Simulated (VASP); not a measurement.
**Geometry relaxation of Ca₃ZrN₃ (part 1 of 5)**

The run: geometry relaxation of Ca₃ZrN₃ (Pc, 14 atoms in the cell). Method and program: Kohn-Sham DFT of a periodic cell, PBE, VASP PAW PBE potentials, recommended, no spin polarisation (VASP 6.6.1).

The structure was built on a prototype by a generator; it need not be a known phase.

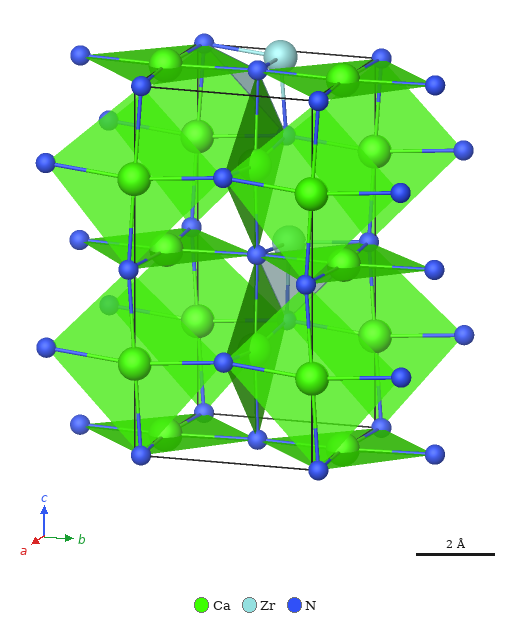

Figure 1. The starting structure (polyhedral view of the cell of the calculation, seen slightly off an axis; polyhedra are completed across the faces of the cell). An atom can appear more than once, as a periodic image.

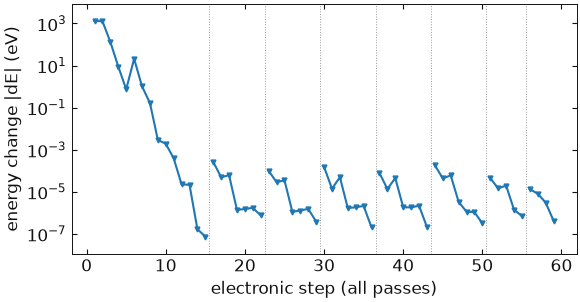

Figure 2. Convergence of the self-consistent field: energy change |dE| against the electronic step. Each stretch between dotted lines is the SCF of one geometry step of a relaxation. The 8 ionic steps take 4 to 15 electronic steps each. The density is held fixed in the first few steps, and dE rises again when its update begins.

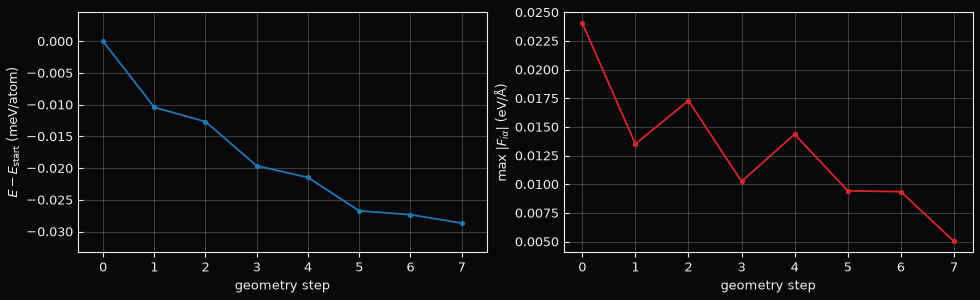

Figure 3. Progress of the relaxation, step by step (steps are counted from 0). The energy falls by next to nothing (0.0 meV per atom) in 7 geometry steps. Largest force component: 0.024 eV/Å at the start, 0.005 eV/Å at the end. The largest moves relative to the cell, 0.006 Å, are those of N9 and N10. Largest moves by element: N 0.006 Å, Ca 0.004 Å, Zr 0.002 Å. Among the contacts that change: Zr7–N9 2.143 → 2.149 Å, Ca1–N13 2.480 → 2.485 Å. The space group stays Pc (No. 7). (Atoms are counted from 1 in the order of the input.)

These pictures come from the run below.

### INCAR
```
PREC = Accurate
ENCUT = 520
EDIFF = 1E-6
ISMEAR = 0
SIGMA = 0.1
LREAL = F
LASPH = T
NELM = 120
ALGO = Normal
ISIF = 3
LWAVE = F
LCHARG = F
GGA = PE
IBRION = 2
NSW = 90
EDIFFG = -0.01
KPAR = 4
```

### KPOINTS
```
Automatic mesh
0
Gamma
  4 4 4
```

### POSCAR
```
Ca3ZrN3
1.0
    4.8648618900      0.0000000000      0.0000000000
    0.0000000000      4.8460301900      0.0000000000
   -0.0172298200      0.0000000000      9.7892090900
Ca Zr N
6 2 6
Direct
    0.5028366500      0.5008602100      0.7476762300
    0.5028366500      0.4991397900      0.2476762300
    0.5034813600      0.9974022900      0.9988321100
    0.5034813600      0.0025977100      0.4988321100
    0.0017692100      0.9983166200      0.7476699700
    0.0017692100      0.0016833800      0.2476699700
    0.0260317000      0.4756750200      0.9853317000
    0.0260317000      0.5243249800      0.4853317000
    0.9984736800      0.0354492700      0.0005056400
    0.9984736800      0.9645507300      0.5005056400
    0.9987997000      0.4979577800      0.7704590800
    0.9987997000      0.5020422200      0.2704590800
    0.4617919800      0.5018856400      0.0001582600
    0.4617919800      0.4981143600      0.5001582600
```

Command:
```bash
cat potpaw_PBE.64/Ca_sv/POTCAR potpaw_PBE.64/Zr_sv/POTCAR potpaw_PBE.64/N/POTCAR > POTCAR
mpirun -np 4 vasp_std > vasp.out
```

### OSZICAR
```
N       E                     dE             d eps       ncg     rms          rms(c)
DAV:   1     0.130716736170E+04    0.13072E+04   -0.57594E+04  4080   0.168E+03
DAV:   2     0.259264558150E+02   -0.12812E+04   -0.12473E+04  4672   0.506E+02
DAV:   3    -0.105675434013E+03   -0.13160E+03   -0.12937E+03  5656   0.138E+02
DAV:   4    -0.114579137025E+03   -0.89037E+01   -0.88707E+01  6184   0.332E+01
DAV:   5    -0.115321065308E+03   -0.74193E+00   -0.74172E+00  6152   0.740E+00    0.350E+01
DAV:   6    -0.944198912753E+02    0.20901E+02   -0.16583E+02  4700   0.339E+01    0.157E+01
DAV:   7    -0.933968786832E+02    0.10230E+01   -0.18522E+01  5176   0.130E+01    0.828E+00
DAV:   8    -0.932303486252E+02    0.16653E+00   -0.17590E+00  5496   0.478E+00    0.130E+00
DAV:   9    -0.932274435701E+02    0.29051E-02   -0.15909E-01  5480   0.154E+00    0.770E-01
DAV:  10    -0.932293605383E+02   -0.19170E-02   -0.28547E-02  6360   0.629E-01    0.250E-01
DAV:  11    -0.932297488926E+02   -0.38835E-03   -0.52912E-03  5520   0.251E-01    0.133E-01
DAV:  12    -0.932297713427E+02   -0.22450E-04   -0.19803E-03  5432   0.142E-01    0.534E-02
DAV:  13    -0.932297498825E+02    0.21460E-04   -0.17660E-04  5112   0.497E-02    0.169E-02
DAV:  14    -0.932297500481E+02   -0.16561E-06   -0.43185E-05  4992   0.186E-02    0.708E-03
DAV:  15    -0.932297499732E+02    0.74906E-07   -0.34033E-06  3832   0.746E-03
   1 F= -.93229750E+02 E0= -.93222561E+02  d E =-.932297E+02
       N       E                     dE             d eps       ncg     rms          rms(c)
DAV:   1    -0.932300115075E+02   -0.26146E-03   -0.37157E-02  4320   0.943E-01    0.101E-01
DAV:   2    -0.932299621862E+02    0.49321E-04   -0.11404E-03  5216   0.157E-01    0.537E-02
DAV:   3    -0.932299011151E+02    0.61071E-04   -0.17951E-04  4984   0.693E-02    0.177E-02
DAV:   4    -0.932298997530E+02    0.13621E-05   -0.36342E-05  5936   0.209E-02    0.107E-02
DAV:   5    -0.932298982204E+02    0.15325E-05   -0.31525E-06  3696   0.706E-03    0.583E-03
DAV:   6    -0.932298965084E+02    0.17121E-05   -0.15740E-06  2688   0.516E-03    0.228E-03
DAV:   7    -0.932298957559E+02    0.75250E-06   -0.72684E-07  2400   0.379E-03
   2 F= -.93229896E+02 E0= -.93222711E+02  d E =-.145783E-03
       N       E                     dE             d eps       ncg     rms          rms(c)
DAV:   1    -0.932299955390E+02   -0.99031E-04   -0.21914E-02  4240   0.724E-01    0.773E-02
DAV:   2    -0.932299668279E+02    0.28711E-04   -0.66476E-04  5232   0.120E-01    0.409E-02
DAV:   3    -0.932299318258E+02    0.35002E-04   -0.10640E-04  5056   0.532E-02    0.136E-02
DAV:   4    -0.932299307223E+02    0.11035E-05   -0.21413E-05  5648   0.161E-02    0.827E-03
DAV:   5    -0.932299294344E+02    0.12880E-05   -0.15663E-06  2920   0.566E-03    0.457E-03
DAV:   6    -0.932299278877E+02    0.15467E-05   -0.10005E-06  2488   0.440E-03    0.123E-03
DAV:   7    -0.932299275057E+02    0.38191E-06   -0.50268E-07  2400   0.324E-03
   3 F= -.93229928E+02 E0= -.93222746E+02  d E =-.177533E-03
       N       E                     dE             d eps       ncg     rms          rms(c)
DAV:   1    -0.932300824565E+02   -0.15457E-03   -0.36514E-02  4208   0.915E-01    0.923E-02
DAV:   2    -0.932300685450E+02    0.13911E-04   -0.10285E-03  5248   0.146E-01    0.492E-02
DAV:   3    -0.932300191803E+02    0.49365E-04   -0.12542E-04  5076   0.604E-02    0.113E-02
DAV:   4    -0.932300208666E+02   -0.16863E-05   -0.26923E-05  5704   0.180E-02    0.695E-03
DAV:   5    -0.932300226980E+02   -0.18314E-05   -0.13006E-06  2840   0.551E-03    0.391E-03
DAV:   6    -0.932300248162E+02   -0.21182E-05   -0.93145E-07  2472   0.457E-03    0.717E-04
DAV:   7    -0.932300250191E+02   -0.20290E-06   -0.45373E-07  2400   0.304E-03
   4 F= -.93230025E+02 E0= -.93222854E+02  d E =-.975134E-04
       N       E                     dE             d eps       ncg     rms          rms(c)
DAV:   1    -0.932301031279E+02   -0.78312E-04   -0.34393E-02  4144   0.888E-01    0.895E-02
DAV:   2    -0.932300895272E+02    0.13601E-04   -0.95294E-04  5248   0.141E-01    0.472E-02
DAV:   3    -0.932300445359E+02    0.44991E-04   -0.11815E-04  5104   0.582E-02    0.107E-02
DAV:   4    -0.932300463789E+02   -0.18430E-05   -0.25417E-05  5672   0.175E-02    0.691E-03
DAV:   5    -0.932300481865E+02   -0.18075E-05   -0.12361E-06  2800   0.542E-03    0.396E-03
DAV:   6    -0.932300503642E+02   -0.21777E-05   -0.89550E-07  2464   0.457E-03    0.718E-04
DAV:   7    -0.932300505762E+02   -0.21201E-06   -0.43498E-07  2400   0.300E-03
   5 F= -.93230051E+02 E0= -.93222891E+02  d E =-.123070E-03
       N       E                     dE             d eps       ncg     rms          rms(c)
DAV:   1    -0.932302335002E+02   -0.18314E-03   -0.36952E-02  4120   0.932E-01    0.850E-02
DAV:   2    -0.932301904253E+02    0.43075E-04   -0.98444E-04  5208   0.147E-01    0.482E-02
DAV:   3    -0.932301301067E+02    0.60319E-04   -0.15988E-04  5184   0.674E-02    0.144E-02
DAV:   4    -0.932301267449E+02    0.33618E-05   -0.29324E-05  5872   0.232E-02    0.764E-03
DAV:   5    -0.932301256203E+02    0.11246E-05   -0.31457E-06  3544   0.687E-03    0.397E-03
DAV:   6    -0.932301245458E+02    0.10746E-05   -0.85639E-07  2564   0.474E-03    0.140E-03
DAV:   7    -0.932301242271E+02    0.31869E-06   -0.32788E-07  2352   0.302E-03
   6 F= -.93230124E+02 E0= -.93222968E+02  d E =-.736509E-04
       N       E                     dE             d eps       ncg     rms          rms(c)
DAV:   1    -0.932301691159E+02   -0.44570E-04   -0.12448E-02  4136   0.541E-01    0.494E-02
DAV:   2    -0.932301546521E+02    0.14464E-04   -0.32846E-04  5208   0.852E-02    0.278E-02
DAV:   3    -0.932301348768E+02    0.19775E-04   -0.54167E-05  5200   0.389E-02    0.845E-03
DAV:   4    -0.932301334549E+02    0.14219E-05   -0.99330E-06  5168   0.135E-02    0.450E-03
DAV:   5    -0.932301327568E+02    0.69811E-06   -0.10843E-06  2600   0.455E-03
   7 F= -.93230133E+02 E0= -.93222978E+02  d E =-.821805E-04
       N       E                     dE             d eps       ncg     rms          rms(c)
DAV:   1    -0.932301468826E+02   -0.13428E-04   -0.62459E-03  4136   0.352E-01    0.205E-02
DAV:   2    -0.932301549078E+02   -0.80252E-05   -0.15404E-04  5204   0.546E-02    0.119E-02
DAV:   3    -0.932301518249E+02    0.30829E-05   -0.78725E-06  4288   0.132E-02    0.583E-03
DAV:   4    -0.932301514081E+02    0.41684E-06   -0.15519E-06  2800   0.664E-03
   8 F= -.93230151E+02 E0= -.93222999E+02  d E =-.186513E-04
```

### Parts of OUTCAR
```
PREC = Accurate
   ENCUT = 520
   EDIFF = 1E-6
   ISMEAR = 0
   LREAL = F
   LASPH = T
   NELM = 120
   ISIF = 3
   GGA = PE
   IBRION = 2
   NSW = 90
   EDIFFG = -0.01

 ion  position               nearest neighbor table
   1  0.503  0.501  0.748-  11 2.42  14 2.43  11 2.46   7 3.29   7 3.45   8 3.46
   2  0.503  0.499  0.248-  12 2.42  13 2.43  12 2.46   8 3.29   8 3.45   7 3.46
   3  0.503  0.997  0.999-  13 2.41   9 2.42  13 2.45   9 2.46   7 3.28   7 3.44   7 3.44
   4  0.503  0.003  0.499-  14 2.41  10 2.42  14 2.45  10 2.46   8 3.28   8 3.44   8 3.44
   5  0.002  0.998  0.748-  10 2.43  11 2.43  11 2.44   7 3.28   7 3.44   8 3.45
   6  0.002  0.002  0.248-   9 2.43  12 2.43  12 2.44   8 3.28   8 3.44   7 3.45
   7  0.026  0.476  0.985-  11 2.11  13 2.13   9 2.14   9 2.72  13 2.75  12 2.80   5 3.28   3 3.28
                             1 3.29   3 3.44   5 3.44   3 3.44   1 3.45   6 3.45   2 3.46
   8  0.026  0.524  0.485-  12 2.11  14 2.13  10 2.14  10 2.72  14 2.75  11 2.80   6 3.28   4 3.28
                             2 3.29   4 3.44   6 3.44   4 3.44   2 3.45   5 3.45   1 3.46
   9  0.998  0.035  0.001-   7 2.14   3 2.42   6 2.43   3 2.46   7 2.72
  10  0.998  0.965  0.501-   8 2.14   4 2.42   5 2.43   4 2.46   8 2.72
  11  0.999  0.498  0.770-   7 2.11   1 2.42   5 2.43   5 2.44   1 2.46   8 2.80
  12  0.999  0.502  0.270-   8 2.11   2 2.42   6 2.43   6 2.44   2 2.46   7 2.80
  13  0.462  0.502  0.000-   7 2.13   3 2.41   2 2.43   3 2.45   7 2.75
  14  0.462  0.498  0.500-   8 2.13   4 2.41   1 2.43   4 2.45   8 2.75

  LATTYP: Found a simple monoclinic cell.
 ALAT       =     4.8648618900
 B/A-ratio  =     0.9961290371
 C/A-ratio  =     2.0122306603
 COS(beta)  =    -0.0017600802

  Lattice vectors:

 A1 = (   4.8648618900,   0.0000000000,   0.0000000000)
 A2 = (   0.0000000000,   4.8460301900,   0.0000000000)
 A3 = (  -0.0172298200,   0.0000000000,   9.7892090900)

Analysis of symmetry for initial positions (statically):
=====================================================================
 Subroutine PRICEL returns:
 Original cell was already a primitive cell.

 Routine SETGRP: Setting up the symmetry group for a
 simple monoclinic supercell.

 Subroutine GETGRP returns: Found  2 space group operations
 (whereof  1 operations were pure point group operations)
 out of a pool of  4 trial point group operations.

The static configuration has the point symmetry C_1 .
 The point group associated with its full space group is C_1h.

Analysis of symmetry for dynamics (positions and initial velocities):
=====================================================================
 Subroutine PRICEL returns:
 Original cell was already a primitive cell.

 Routine SETGRP: Setting up the symmetry group for a
 simple monoclinic supercell.

 Subroutine GETGRP returns: Found  2 space group operations
 (whereof  1 operations were pure point group operations)
 out of a pool of  4 trial point group operations.

The dynamic configuration has the point symmetry C_1 .
 The point group associated with its full space group is C_1h.

 Subroutine INISYM returns: Found  2 space group operations
 (whereof  1 operations are pure point group operations),
 and found     1 'primitive' translations

----------------------------------------------------------------------------------------

                                     Primitive cell

  volume of cell :     230.7832

  direct lattice vectors                    reciprocal lattice vectors
     4.864861890  0.000000000  0.000000000     0.205555681  0.000000000  0.000361795
     0.000000000  4.846030190  0.000000000     0.000000000  0.206354472  0.000000000
    -0.017229820  0.000000000  9.789209090     0.000000000  0.000000000  0.102153299

  length of vectors
     4.864861890  4.846030190  9.789224253     0.205556000  0.206354472  0.102153299

  position of ions in fractional coordinates (direct lattice)
     0.502836650  0.500860210  0.747676230
     0.502836650  0.499139790  0.247676230
     0.503481360  0.997402290  0.998832110
     0.503481360  0.002597710  0.498832110
     0.001769210  0.998316620  0.747669970
     0.001769210  0.001683380  0.247669970
     0.026031700  0.475675020  0.985331700
     0.026031700  0.524324980  0.485331700
     0.998473680  0.035449270  0.000505640
     0.998473680  0.964550730  0.500505640
     0.998799700  0.497957780  0.770459080
     0.998799700  0.502042220  0.270459080
     0.461791980  0.501885640  0.000158260
     0.461791980  0.498114360  0.500158260

  ion indices of the primitive-cell ions
   primitive index   ion index
                 1           1
                 2           2
                 3           3
                 4           4
                 5           5
                 6           6
                 7           7
                 8           8
                 9           9
                10          10
                11          11
                12          12
                13          13
                14          14

----------------------------------------------------------------------------------------

 KPOINTS: Automatic mesh

Automatic generation of k-mesh.
 Grid dimensions read from file:
 generate k-points for:    4    4    4

 Generating k-lattice:

  Cartesian coordinates                     Fractional coordinates (reciprocal lattice)
     0.051388920  0.000000000  0.000090449     0.250000000  0.000000000 -0.000000000
     0.000000000  0.051588618  0.000000000     0.000000000  0.250000000  0.000000000
     0.000000000  0.000000000  0.025538325     0.000000000  0.000000000  0.250000000

  Length of vectors
     0.051389000  0.051588618  0.025538325

  Shift w.r.t. Gamma in fractional coordinates (k-lattice)
     0.000000000  0.000000000  0.000000000

 Subroutine IBZKPT returns following result:
 ===========================================

 Found     30 irreducible k-points:

 Following reciprocal coordinates:
            Coordinates               Weight
  0.000000  0.000000  0.000000      1.000000
  0.250000  0.000000  0.000000      2.000000
  0.500000  0.000000  0.000000      1.000000
  0.000000  0.250000  0.000000      2.000000
  0.250000  0.250000  0.000000      4.000000
  0.500000  0.250000  0.000000      2.000000
  0.000000  0.500000  0.000000      1.000000
  0.250000  0.500000  0.000000      2.000000
  0.500000  0.500000  0.000000      1.000000
  0.000000  0.000000  0.250000      2.000000
  0.250000  0.000000  0.250000      2.000000
  0.500000  0.000000  0.250000      2.000000
 -0.250000  0.000000  0.250000      2.000000
  0.000000  0.250000  0.250000      4.000000
  0.250000  0.250000  0.250000      4.000000
  0.500000  0.250000  0.250000      4.000000
 -0.250000  0.250000  0.250000      4.000000
  0.000000  0.500000  0.250000      2.000000
  0.250000  0.500000  0.250000      2.000000
  0.500000  0.500000  0.250000      2.000000
 -0.250000  0.500000  0.250000      2.000000
  0.000000  0.000000  0.500000      1.000000
  0.250000  0.000000  0.500000      2.000000
  0.500000  0.000000  0.500000      1.000000
 [... further k-points ...]
```

Time and hardware: the PBE cell relaxation behind this (14 atoms in its input) took 11 min (wall time) on 4 MPI ranks of AMD EPYC 7R13 (Zen 3). The host was shared, so the time is rough.
